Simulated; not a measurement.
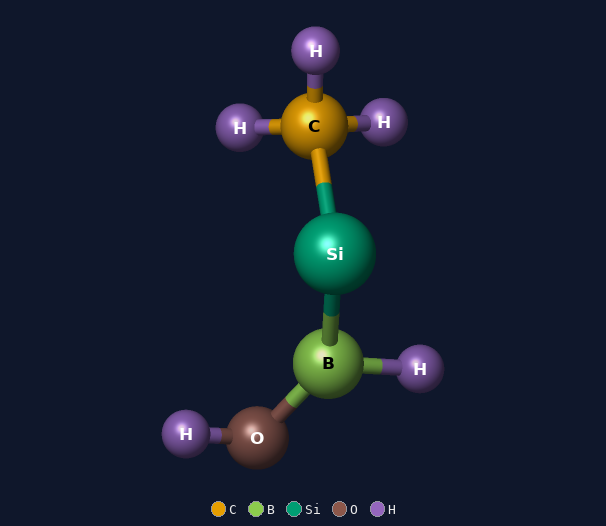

Computed geometry: PBE-D4/def2-SVP optimisation. No frequency run is at hand to confirm it as a minimum. Properties computed with RKS PBE-D4/def2-SVP.

Predict the main results.

The species is CH5BOSi.
- dipole moment: 2.06 D
- dispersion correction: −15.6 kJ/mol

Cost: the run behind this (9 atoms in its input) took 15 s on 2 threads of Intel Xeon Platinum 8488C. The host was shared, and the program was a development build.
